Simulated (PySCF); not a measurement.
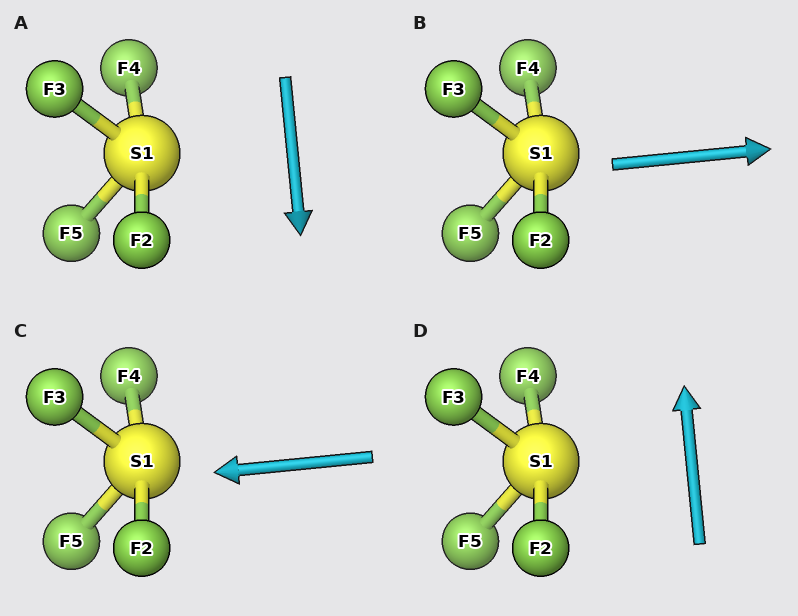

The same molecule four times, each with an arrow. The computed structure is the end point of a BP86/def2-TZVP optimisation. Method: RKS-based BP86, S def2-TZVP, F def2-TZVP; non-relativistic; density fitting (PySCF 2.14.0).

> Which arrow points along the dipole moment, from the negative to the positive end?

B. The dipole moment is 0.65 D; it points from the side of F3, F5 to the side of S1, F2, F4 (the outermost atoms at the two ends).

The PySCF run behind this (5 atoms in its input) took 33 s (wall time) on 4 threads (processor not recorded).
